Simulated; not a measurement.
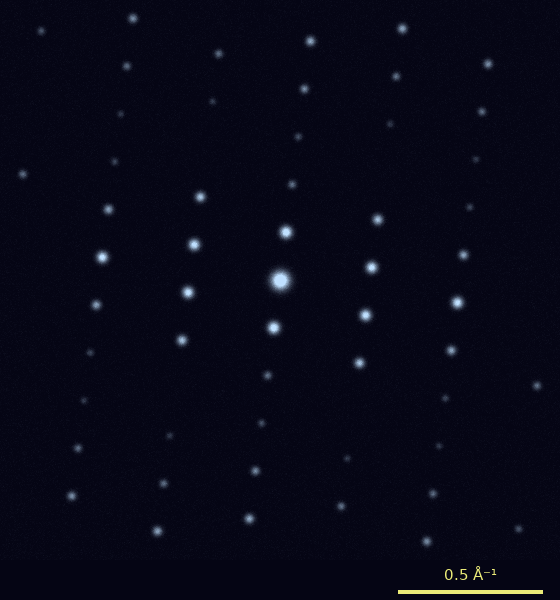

The pattern is a kinematic simulation for 80 kV electrons (no multiple scattering; isotropic B = 0.3 Å²).

Phase: SnAs2H4N2, space group C2/m (No. 12), a = 13.19 Å, b = 3.20 Å, c = 6.42 Å, β = 115.39°. Structure: the end point of a relaxation with DFT, PAW plane waves, pbe; the starting structure was generated, so it need not be a known form of this composition.

```
Sn As N H
1.0
    13.18760    0.00000    0.00000
     0.00000    3.20483    0.00000
    -2.75472    0.00000    5.80402
Sn As N H
2 4 4 8
Direct
  0.00000 0.00000 0.00000
  0.50000 0.50000 0.00000
  0.91100 0.00000 0.52640
  0.58900 0.50000 0.47360
  0.41100 0.50000 0.52640
  0.08900 0.00000 0.47360
  0.61986 0.00000 0.02166
  0.88014 0.50000 0.97834
  0.11986 0.50000 0.02166
  0.38014 0.00000 0.97834
  0.63906 0.00000 0.88273
  0.86094 0.50000 0.11727
  0.69301 0.00000 0.17100
  0.80699 0.50000 0.82900
  0.13906 0.50000 0.88273
  0.36094 0.00000 0.11727
  0.19301 0.50000 0.17100
  0.30699 0.00000 0.82900
```

Measure the pattern against the scale bar and name the zone.

Answer. The spots form a centred rectangular net whose two shortest vectors correspond to d = 5.96 Å and 3.09 Å, 74.9° apart. They index as 2 0 0 and 1 1 0, so the zone axis is [001].

Which reflections of this zone are missing, and why?

Answer. The lattice centring (C) removes all reflections that break h + k = 2n; reflections such as 5 -1 0, 5 1 0 are allowed by the space group alone, but for these atoms absent or too weak to see.

Timing: the run behind this (9 atoms in its input) took 3.7 min on 2 threads of Arm Neoverse V2. The command was `dft run input.yaml --threads 2 --pin off --max-ram 3584MiB --backend cpu --events-out ev --progress --plain --runs-dir out`. The host was shared with other jobs. The program was a development build.
